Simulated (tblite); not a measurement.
# Geometry relaxation, with input and output: C$_{6}$H$_{8}$OSSi (part 2 of 4)

Continued. System: C$_{6}$H$_{8}$OSSi. Method: GFN2-xTB geometry optimisation, gas phase (tblite 0.8.0). It belongs to a series of runs on one base structure; here: H on C replaced by ethynyl.

Geometry of the input (Å):
```
C  2.8193  -0.6847  -0.9712
C  1.8630  -0.3391  -0.3075
C  0.7554  0.0757  0.5192
C  0.6007  -0.6660  1.7899
S  -0.7713  0.1856  2.6485
Si -1.8183  0.7141  0.8000
O  -1.7494  2.3941  0.4910
C  -0.5150  -0.0909  -0.2604
C  -0.6886  -0.6921  -1.4428
H  3.6411  -0.9670  -1.5547
H  0.7766  1.1781  0.7505
H  0.3280  -1.7309  1.6172
H  1.4927  -0.5815  2.4584
H  -3.1124  0.1086  0.6979
H  -2.0638  2.9574  1.2360
H  -1.7057  -0.7154  -1.8431
H  0.1405  -1.1340  -1.9894
```

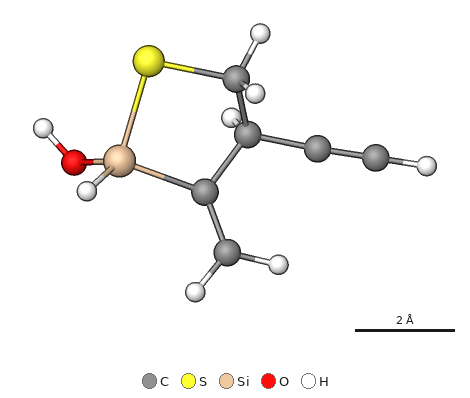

**Figure 1.** The geometry at step 44 of the log (ball-and-stick view, seen at a tilt).

### Trajectory as extended XYZ, continued
```
17
Properties=species:S:1:pos:R:3:forces:R:3 step=26 energy=-705.71286
C     2.8610   -0.8084   -0.9464   -0.0190   0.0240   0.0540
C     1.9251   -0.4316   -0.3018    0.0290  -0.0320  -0.0960
C     0.7910    0.1009    0.4191   -0.0460   0.0220   0.0010
C     0.5939   -0.5944    1.7684   -0.0310   0.0410   0.0090
S    -0.8295    0.1553    2.6349   -0.0660   0.0710   0.1740
Si   -1.8605    0.7088    0.8237   -0.0670  -0.0400  -0.0900
O    -1.9369    2.3175    0.6090    0.0250  -0.0520   0.0660
C    -0.5338    0.0107   -0.3123   -0.0430  -0.0580  -0.0570
C    -0.6952   -0.6124   -1.4679    0.0400  -0.0220   0.0270
H     3.7021   -1.1239   -1.4865    0.0110  -0.0710  -0.0110
H     0.9944    1.1628    0.6122    0.0270   0.0550   0.0270
H     0.3858   -1.6564    1.6356    0.0200  -0.0090  -0.0250
H     1.4490   -0.4725    2.4301    0.0650  -0.0070  -0.0460
H    -3.1867    0.1165    0.8262    0.0370  -0.0440  -0.0360
H    -2.1540    2.9070    1.3278   -0.0070   0.0230  -0.0160
H    -1.6572   -0.7292   -1.9381   -0.0090   0.1080   0.0590
H     0.1445   -1.0386   -1.9945    0.0330  -0.0070  -0.0410
17
Properties=species:S:1:pos:R:3:forces:R:3 step=28 energy=-705.71967
C     2.8638   -0.8451   -0.9301    0.0190   0.0020   0.0190
C     1.9224   -0.4391   -0.3128   -0.0090  -0.0090   0.0260
C     0.7938    0.1039    0.4106   -0.0890   0.0870  -0.0640
C     0.6042   -0.5769    1.7670    0.0010  -0.0100  -0.0120
S    -0.8190    0.1657    2.6399   -0.0890   0.0990   0.0010
Si   -1.8642    0.7046    0.8185   -0.0340  -0.0500   0.0490
O    -1.9788    2.3157    0.6323    0.0470  -0.0700   0.0380
C    -0.5303    0.0163   -0.3219   -0.1300  -0.0250   0.0260
C    -0.6915   -0.5963   -1.4832    0.0260  -0.0250  -0.0120
H     3.7043   -1.1873   -1.4543    0.0070  -0.0550  -0.0250
H     0.9922    1.1665    0.6017    0.0800   0.0810  -0.0150
H     0.4029   -1.6400    1.6398    0.0130  -0.0500   0.0030
H     1.4704   -0.4455    2.4130    0.0230  -0.0130  -0.0110
H    -3.1863    0.0979    0.8304    0.0840  -0.0430  -0.0480
H    -2.1869    2.8961    1.3620    0.0080  -0.0240  -0.0330
H    -1.6522   -0.7070   -1.9593    0.0080   0.1120   0.0860
H     0.1482   -1.0175   -2.0142    0.0340  -0.0070  -0.0280
17
Properties=species:S:1:pos:R:3:forces:R:3 step=31 energy=-705.72711
C     2.8670   -0.8808   -0.9104   -0.0160  -0.0020   0.0160
C     1.9195   -0.4460   -0.3209   -0.0360   0.0060   0.0530
C     0.7898    0.1146    0.3973    0.0460   0.0100   0.0180
C     0.6129   -0.5589    1.7635   -0.0070   0.0020  -0.0280
S    -0.8149    0.1859    2.6435    0.0800  -0.0140  -0.0850
Si   -1.8700    0.6952    0.8207    0.0330  -0.0170   0.0700
O    -2.0143    2.3048    0.6591    0.0470  -0.0170  -0.0410
C    -0.5372    0.0197   -0.3292    0.0530   0.0250   0.0420
C    -0.6857   -0.5816   -1.4982   -0.0220   0.0360   0.0080
H     3.7040   -1.2563   -1.4232   -0.0720   0.0050   0.0300
H     0.9980    1.1777    0.5881    0.0330   0.0110  -0.0770
H     0.4216   -1.6269    1.6455   -0.0180   0.0240   0.0130
H     1.4922   -0.4206    2.3933   -0.0720   0.0090   0.0010
H    -3.1783    0.0718    0.8275   -0.0170  -0.0970  -0.0440
H    -2.2184    2.8824    1.3920    0.0150  -0.0470  -0.0180
H    -1.6476   -0.6724   -1.9724   -0.0310   0.0340   0.0150
H     0.1544   -0.9967   -2.0366   -0.0170   0.0320   0.0260
17
Properties=species:S:1:pos:R:3:forces:R:3 step=33 energy=-705.73150
C     2.8660   -0.8981   -0.8977   -0.0790   0.0120   0.0360
C     1.9169   -0.4498   -0.3198    0.0430  -0.0300  -0.0240
C     0.7897    0.1229    0.3911    0.0620  -0.0430   0.0480
C     0.6167   -0.5496    1.7581    0.0010   0.0270  -0.0070
S    -0.8074    0.1966    2.6380    0.1060  -0.0480   0.0850
Si   -1.8715    0.6872    0.8295   -0.0130   0.0030  -0.0990
O    -2.0264    2.2956    0.6696    0.0270  -0.0030  -0.0480
C    -0.5393    0.0232   -0.3296    0.0970   0.0360  -0.0280
C    -0.6843   -0.5704   -1.5039   -0.0310   0.0740   0.0560
H     3.6974   -1.2914   -1.4060   -0.0620   0.0150   0.0330
H     1.0070    1.1866    0.5735   -0.0120  -0.0240  -0.0610
H     0.4288   -1.6194    1.6498   -0.0250   0.0390  -0.0260
H     1.4968   -0.4074    2.3839   -0.0380   0.0180   0.0360
H    -3.1735    0.0488    0.8207   -0.0060  -0.0850  -0.0250
H    -2.2322    2.8707    1.4039    0.0150  -0.0440  -0.0180
H    -1.6481   -0.6498   -1.9758   -0.0280  -0.0080  -0.0070
H     0.1562   -0.9835   -2.0457   -0.0580   0.0620   0.0480
17
Properties=species:S:1:pos:R:3:forces:R:3 step=36 energy=-705.74001
C     2.8595   -0.9555   -0.8628   -0.0420  -0.0310  -0.0130
C     1.9103   -0.4671   -0.3218    0.0660  -0.0330  -0.0320
C     0.7976    0.1374    0.3765   -0.0180  -0.0050  -0.0050
C     0.6323   -0.5202    1.7468    0.0320   0.0150   0.0680
S    -0.7771    0.2194    2.6357   -0.1050   0.0270   0.0970
Si   -1.8771    0.6697    0.8328   -0.0020  -0.0130  -0.0580
O    -2.0703    2.2766    0.6931   -0.0150  -0.0280  -0.0280
C    -0.5332    0.0415   -0.3344   -0.0410   0.0470  -0.0270
C    -0.6844   -0.5290   -1.5185   -0.0300   0.0550   0.0050
H     3.6782   -1.3933   -1.3493    0.0300  -0.0060  -0.0220
H     1.0253    1.2032    0.5262   -0.0050  -0.0150   0.0250
H     0.4512   -1.5919    1.6544   -0.0120   0.0110  -0.0630
H     1.5113   -0.3632    2.3654    0.0800  -0.0010   0.0880
H    -3.1604   -0.0186    0.8087    0.0990  -0.0080  -0.0010
H    -2.2758    2.8303    1.4447    0.0200  -0.0420  -0.0450
H    -1.6492   -0.5936   -1.9916   -0.0130  -0.0270   0.0060
H     0.1550   -0.9336   -2.0665   -0.0440   0.0530   0.0040
17
Properties=species:S:1:pos:R:3:forces:R:3 step=38 energy=-705.74421
C     2.8544   -0.9948   -0.8449    0.0500  -0.0800  -0.0670
C     1.9092   -0.4795   -0.3248   -0.0700   0.0260   0.0410
C     0.8017    0.1440    0.3669    0.0000   0.0250   0.0110
C     0.6439   -0.5008    1.7454    0.0010   0.0170   0.0610
S    -0.7674    0.2343    2.6403   -0.1070   0.0150  -0.0530
Si   -1.8801    0.6607    0.8296    0.0540  -0.0160   0.1030
O    -2.1006    2.2641    0.7043   -0.0290  -0.0190  -0.0540
C    -0.5317    0.0571   -0.3391   -0.0200   0.0010   0.0320
C    -0.6870   -0.4999   -1.5274   -0.0210   0.0120  -0.0570
H     3.6696   -1.4546   -1.3157    0.0450  -0.0090  -0.0370
H     1.0353    1.2097    0.4990    0.0240   0.0160   0.0570
H     0.4661   -1.5737    1.6522   -0.0030   0.0280  -0.0160
H     1.5251   -0.3369    2.3615    0.0390  -0.0150   0.0450
H    -3.1451   -0.0578    0.8043    0.0660  -0.0080   0.0010
H    -2.3016    2.8019    1.4677    0.0100  -0.0050  -0.0270
H    -1.6501   -0.5639   -2.0016   -0.0500  -0.0110   0.0030
H     0.1513   -0.8978   -2.0781    0.0110   0.0250  -0.0450
17
Properties=species:S:1:pos:R:3:forces:R:3 step=41 energy=-705.74813
C     2.8475   -1.0261   -0.8354    0.0260  -0.0490  -0.0450
C     1.9093   -0.4880   -0.3244   -0.0670   0.0190   0.0410
C     0.8054    0.1513    0.3632    0.0260   0.0100   0.0220
C     0.6517   -0.4845    1.7500   -0.0230   0.0240  -0.0160
S    -0.7686    0.2462    2.6431    0.0410  -0.0390  -0.0160
Si   -1.8776    0.6514    0.8354    0.0280  -0.0040   0.0240
O    -2.1201    2.2497    0.7052   -0.0440   0.0090  -0.0520
C    -0.5314    0.0682   -0.3406    0.0430  -0.0570   0.0160
C    -0.6921   -0.4751   -1.5352    0.0130  -0.0100  -0.0090
H     3.6637   -1.4963   -1.2967    0.0040   0.0050  -0.0240
H     1.0459    1.2167    0.4846    0.0260   0.0120   0.0560
H     0.4737   -1.5571    1.6488    0.0030   0.0340   0.0450
H     1.5368   -0.3215    2.3652   -0.0550  -0.0110  -0.0070
H    -3.1244   -0.0918    0.7967   -0.0050  -0.0260   0.0160
H    -2.3153    2.7794    1.4749   -0.0050   0.0410  -0.0080
H    -1.6577   -0.5422   -2.0057   -0.0190   0.0120   0.0220
H     0.1461   -0.8684   -2.0895    0.0070   0.0310  -0.0650
17
Properties=species:S:1:pos:R:3:forces:R:3 step=44 energy=-705.75159
C     2.8401   -1.0376   -0.8392   -0.0750   0.0440   0.0300
C     1.9085   -0.4918   -0.3204    0.1200  -0.0360  -0.0280
C     0.8112    0.1566    0.3682   -0.0080  -0.0190  -0.0180
C     0.6507   -0.4760    1.7540    0.0160  -0.0390  -0.0100
S    -0.7687    0.2443    2.6480    0.0030   0.0330   0.0380
Si   -1.8718    0.6447    0.8410   -0.0430   0.0070  -0.0680
O    -2.1264    2.2413    0.6934   -0.0390  -0.0160   0.0240
C    -0.5247    0.0639   -0.3369   -0.0110   0.0260  -0.0160
C    -0.6936   -0.4670   -1.5373    0.0300  -0.0020   0.0370
H     3.6600   -1.5016   -1.3018   -0.0370  -0.0010  -0.0150
H     1.0559    1.2218    0.4939   -0.0010  -0.0290  -0.0020
H     0.4696   -1.5456    1.6520    0.0030  -0.0590   0.0250
H     1.5330   -0.3216    2.3724    0.0010   0.0210   0.0180
H    -3.1121   -0.1120    0.7922    0.0120   0.0010   0.0320
H    -2.3125    2.7785    1.4616   -0.0010   0.0140  -0.0510
H    -1.6668   -0.5334   -1.9967    0.0520   0.0110   0.0470
H     0.1407   -0.8523   -2.1048   -0.0230   0.0420  -0.0430
17
Properties=species:S:1:pos:R:3:forces:R:3 step=46 energy=-705.75390
C     2.8320   -1.0602   -0.8372    0.0000   0.0280   0.0050
C     1.9113   -0.4990   -0.3171    0.0280   0.0180   0.0010
C     0.8167    0.1607    0.3664    0.0140  -0.0300   0.0270
C     0.6543   -0.4656    1.7550    0.0060  -0.0680   0.0370
S    -0.7651    0.2500    2.6534   -0.0300   0.0680  -0.0620
Si   -1.8709    0.6382    0.8398   -0.0140  -0.0120   0.0250
O    -2.1484    2.2302    0.6891   -0.0290  -0.0240   0.0070
C    -0.5195    0.0676   -0.3363    0.0160   0.0500   0.0000
C    -0.6925   -0.4521   -1.5400    0.0230   0.0070  -0.0060
H     3.6525   -1.5274   -1.2952   -0.0400  -0.0140  -0.0200
H     1.0676    1.2243    0.4919   -0.0070  -0.0250  -0.0290
H     0.4743   -1.5352    1.6573    0.0000  -0.0840   0.0140
H     1.5332   -0.3111    2.3773    0.0340   0.0330   0.0060
H    -3.0973   -0.1388    0.7927   -0.0170   0.0000   0.0290
H    -2.3210    2.7704    1.4577   -0.0090   0.0270  -0.0310
H    -1.6688   -0.5166   -1.9899    0.0080   0.0070   0.0210
H     0.1346   -0.8234   -2.1253    0.0170   0.0210  -0.0230
17
Properties=species:S:1:pos:R:3:forces:R:3 step=49 energy=-705.75813
C     2.8183   -1.1092   -0.8265    0.0640   0.0080  -0.0150
C     1.9195   -0.5107   -0.3115   -0.0880   0.0190   0.0100
C     0.8286    0.1644    0.3634    0.0140  -0.0190   0.0540
C     0.6655   -0.4524    1.7584   -0.0050  -0.0040   0.0430
S    -0.7547    0.2751    2.6507    0.0160   0.0270  -0.0600
Si   -1.8726    0.6251    0.8401    0.0270  -0.0240   0.0170
O    -2.2084    2.2057    0.6904   -0.0210  -0.0320  -0.0210
C    -0.5080    0.0821   -0.3386    0.0270  -0.0270   0.0050
C    -0.6853   -0.4174   -1.5504   -0.0110   0.0600  -0.0450
H     3.6313   -1.5982   -1.2741   -0.0260  -0.0150  -0.0320
H     1.0873    1.2266    0.4778    0.0090  -0.0050   0.0070
H     0.4916   -1.5261    1.6744    0.0060   0.0010   0.0160
H     1.5425   -0.2789    2.3796    0.0210  -0.0140  -0.0090
H    -3.0725   -0.1924    0.8004   -0.0290   0.0050   0.0170
H    -2.3502    2.7549    1.4587   -0.0100   0.0160  -0.0170
H    -1.6686   -0.4767   -1.9825   -0.0420   0.0060  -0.0300
H     0.1287   -0.7599   -2.1707    0.0470  -0.0020   0.0620
17
Properties=species:S:1:pos:R:3:forces:R:3 step=51 energy=-705.75985
C     2.8162   -1.1161   -0.8251    0.0300   0.0170  -0.0040
C     1.9200   -0.5128   -0.3103   -0.0360  -0.0260   0.0050
C     0.8330    0.1630    0.3682   -0.0220   0.0000  -0.0230
C     0.6678   -0.4525    1.7637    0.0140   0.0280  -0.0150
S    -0.7519    0.2844    2.6465    0.0410   0.0060   0.0410
Si   -1.8719    0.6192    0.8407   -0.0050  -0.0130  -0.0440
O    -2.2245    2.1961    0.6884   -0.0220  -0.0170  -0.0200
C    -0.5024    0.0836   -0.3385   -0.0290  -0.0400   0.0020
C    -0.6829   -0.4054   -1.5549   -0.0090   0.0490   0.0010
H     3.6222   -1.6134   -1.2758   -0.0150  -0.0090  -0.0350
H     1.0928    1.2257    0.4779    0.0080  -0.0140   0.0310
H     0.4939   -1.5270    1.6813    0.0130   0.0320   0.0290
H     1.5463   -0.2725    2.3811    0.0040  -0.0410   0.0100
H    -3.0688   -0.2052    0.8042   -0.0050   0.0150   0.0130
H    -2.3558    2.7557    1.4515   -0.0030  -0.0130  -0.0290
H    -1.6710   -0.4667   -1.9794    0.0160   0.0210  -0.0310
H     0.1299   -0.7441   -2.1801    0.0200   0.0060   0.0680
17
Properties=species:S:1:pos:R:3:forces:R:3 step=54 energy=-705.76320
C     2.8148   -1.1278   -0.8230   -0.0380   0.0100  -0.0060
C     1.9165   -0.5262   -0.3086    0.0610  -0.0590  -0.0200
C     0.8392    0.1606    0.3732   -0.0070  -0.0030  -0.0490
C     0.6737   -0.4456    1.7724    0.0210   0.0040  -0.0280
S    -0.7433    0.3028    2.6454    0.0090   0.0160   0.0640
Si   -1.8718    0.6047    0.8382   -0.0470   0.0310   0.0580
O    -2.2597    2.1723    0.6769   -0.0190   0.0170  -0.0150
C    -0.4959    0.0833   -0.3350   -0.0480   0.0310   0.0150
C    -0.6801   -0.3735   -1.5631    0.0160  -0.0610   0.0500
H     3.6024   -1.6431   -1.2870   -0.0120   0.0170  -0.0120
H     1.1105    1.2209    0.4813   -0.0210  -0.0150   0.0050
H     0.4995   -1.5201    1.6980   -0.0090   0.0110   0.0220
H     1.5525   -0.2670    2.3895    0.0110  -0.0150   0.0060
H    -3.0613   -0.2308    0.8154    0.0030   0.0000   0.0040
H    -2.3659    2.7521    1.4294    0.0050  -0.0540  -0.0440
H    -1.6732   -0.4423   -1.9769    0.0760   0.0500  -0.0520
H     0.1354   -0.7079   -2.1865    0.0000   0.0200   0.0030
17
Properties=species:S:1:pos:R:3:forces:R:3 step=56 energy=-705.76600
C     2.8085   -1.1585   -0.8166   -0.0120  -0.0510  -0.0550
C     1.9160   -0.5469   -0.3057   -0.0330   0.0090  -0.0050
C     0.8471    0.1600    0.3705    0.0230  -0.0190   0.0470
C     0.6853   -0.4299    1.7773   -0.0130  -0.0240   0.0390
S    -0.7289    0.3304    2.6482   -0.0040   0.0150  -0.0060
Si   -1.8756    0.5889    0.8415    0.0090   0.0170   0.1190
O    -2.3141    2.1409    0.6660   -0.0150   0.0140  -0.0160
C    -0.4920    0.0907   -0.3316    0.0180   0.0440   0.0420
C    -0.6753   -0.3340   -1.5703    0.0110  -0.0920   0.0240
H     3.5755   -1.6985   -1.2866    0.0130   0.0300   0.0020
H     1.1320    1.2162    0.4760   -0.0250   0.0160  -0.0380
H     0.5125   -1.5049    1.7202   -0.0500  -0.0160  -0.0070
H     1.5630   -0.2527    2.3967    0.0240   0.0350  -0.0300
H    -3.0437   -0.2746    0.8265   -0.0110  -0.0140   0.0070
H    -2.3873    2.7344    1.4109   -0.0020  -0.0250  -0.0230
H    -1.6687   -0.3991   -1.9805    0.0370   0.0520  -0.0810
H     0.1386   -0.6505   -2.2029    0.0300   0.0100  -0.0190
17
Properties=species:S:1:pos:R:3:forces:R:3 step=59 energy=-705.77080
C     2.7942   -1.2045   -0.8132   -0.0270  -0.0790  -0.0660
C     1.9133   -0.5754   -0.3043   -0.1170   0.0720   0.0480
C     0.8594    0.1554    0.3730   -0.0310   0.0040   0.0410
C     0.7014   -0.4124    1.7895   -0.0270  -0.0020   0.0350
S    -0.7052    0.3749    2.6527    0.0200   0.0020   0.0130
Si   -1.8803    0.5689    0.8594    0.0730  -0.0470  -0.0620
O    -2.3937    2.0944    0.6503    0.0100  -0.0180   0.0560
C    -0.4861    0.1031   -0.3237    0.0270  -0.0490   0.0160
C    -0.6651   -0.2892   -1.5749    0.0080   0.0270  -0.0190
H     3.5367   -1.7732   -1.2867    0.0560   0.0270  -0.0090
H     1.1543    1.2104    0.4658    0.0080   0.0010  -0.0500
H     0.5233   -1.4876    1.7540   -0.0600  -0.0070  -0.0140
H     1.5847   -0.2287    2.3999    0.0000   0.0350  -0.0260
H    -3.0196   -0.3352    0.8432    0.0230   0.0030   0.0350
H    -2.4191    2.7091    1.3806   -0.0160   0.0220  -0.0250
H    -1.6541   -0.3280   -2.0001    0.0230   0.0240  -0.0230
H     0.1487   -0.5700   -2.2260    0.0310  -0.0150   0.0500
```

Run time: the GFN2-xTB geometry optimisation behind this (17 atoms in its input) took 1.9 s of wall time on one thread of Arm Neoverse N1, with a peak memory of 0.18 GiB. The host was shared, so the time is rough.
